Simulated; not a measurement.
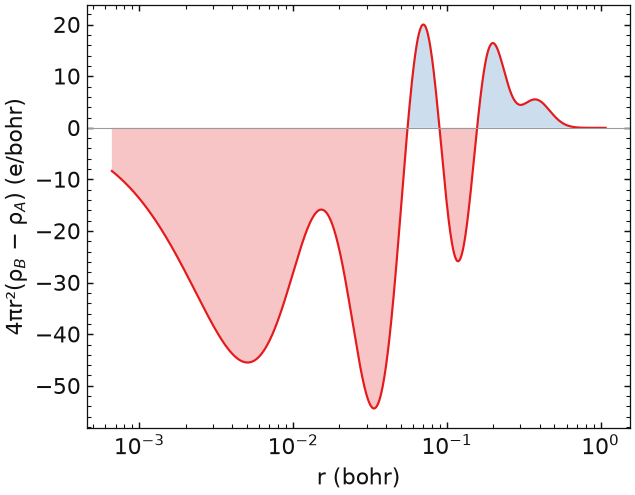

Two nuclei with the same 20 electrons, [Ar] 4s2, were computed: Os⁵⁶⁺; U⁷²⁺. Theory: scalar-relativistic Kohn-Sham, PBE, spin-polarised, spherical densities, point nucleus (computed with the in-house radial solver).

The plot shows the radial density of run B less that of run A; on the logarithmic r axis, areas aren't charges.

> Assign A and B and describe the change of the density.

A is U⁷²⁺; B is Os⁵⁶⁺. B holds 2.9 electrons more than A where the difference is positive (most at r = 0.070 bohr) and 2.9 electrons fewer where it is negative (most at r = 0.033 bohr), with no net change. The larger nuclear charge draws every shell in.

Two timed runs behind this needed 0.11 s of wall time each, on one thread (processor not recorded).
